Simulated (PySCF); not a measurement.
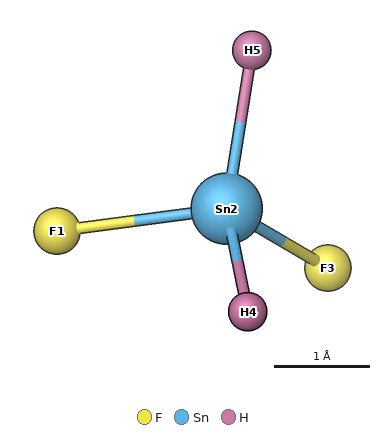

*The structure (ball-and-stick view, seen at a tilt; atoms are numbered from 1 in the order of the input). Sticks mark near contacts.*

## Single-point calculation of SnH$_{2}$F$_{2}$

- system: SnH$_{2}$F$_{2}$, SMILES [F][SnH2][F]
- method: RPA (PBE)/def2-SVP, RKS, core potentials def2-svp (PySCF 2.14.0)

The geometry comes from this level: PBE0-D4/def2-TZVP.

## Input (calc.py)
```python
from pyscf import gto, dft
from pyscf.gw.rpa import RPA

mol = gto.Mole()
mol.atom = [
    ('F', (-0.343500, -0.356300, 1.741400)),
    ('Sn', (0.128900, -0.073200, -0.086200)),
    ('F', (-1.231200, 1.110700, -0.712400)),
    ('H', (-0.087400, -1.547100, -0.889100)),
    ('H', (1.583200, 0.792100, -0.095000)),
]
mol.verbose = 3
mol.ecp = {'Sn': 'def2-svp'}
mol.spin = 0
mol.charge = 0
mol.basis = 'def2-svp'
mol.max_memory = 1860
mol.build()

myscf = dft.RKS(mol, xc='pbe')
myscf.conv_tol = 1e-10
myscf.grids.level = 5
myscf.kernel()
if not myscf.converged:
    myscf = myscf.newton().run(myscf.mo_coeff, myscf.mo_occ)

rpa = RPA(myscf, frozen=6)
rpa.kernel()
e_exx = myscf.to_hf().energy_tot(myscf.make_rdm1())
etot = e_exx + rpa.e_corr
print('E = %.10f Eh' % etot)
```

Run on 1 thread of Arm Neoverse V1, 24 GiB of memory available, shared host.

Launched with:
```bash
OMP_NUM_THREADS=1 python calc.py
```

## What the program printed
```
converged SCF energy = -414.854479312658

WARN: Even tempered Gaussians are generated as DF auxbasis for  Sn

E(RPA) = -413.964406579803  E_corr = -0.754598805460557  E_hf = -413.209807774342
E = -413.9619202608 Eh
```

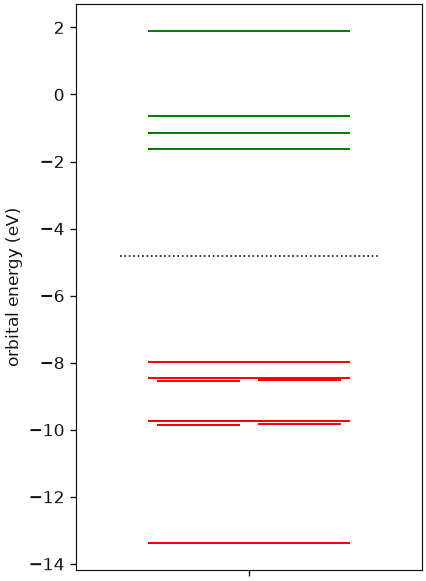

*Orbital energies near the frontier (SCF reference); the dotted line parts filled from empty levels, and levels within 0.02 eV of each other stand side by side.*

Highest filled −7.99 eV, lowest empty −1.62 eV, 6.37 eV apart.

## Summary

| quantity | value |
| --- | --- |
| outcome | converged |
| total energy | −413.961920 hartree |
| SCF energy | −414.854479 hartree |
| correlation energy | −0.754599 hartree |
| basis functions | 64 |
| HOMO of the SCF reference | −7.99 eV |
| LUMO of the SCF reference | −1.62 eV |
| wall time | 11 s |
| peak memory | 0.33 GiB |
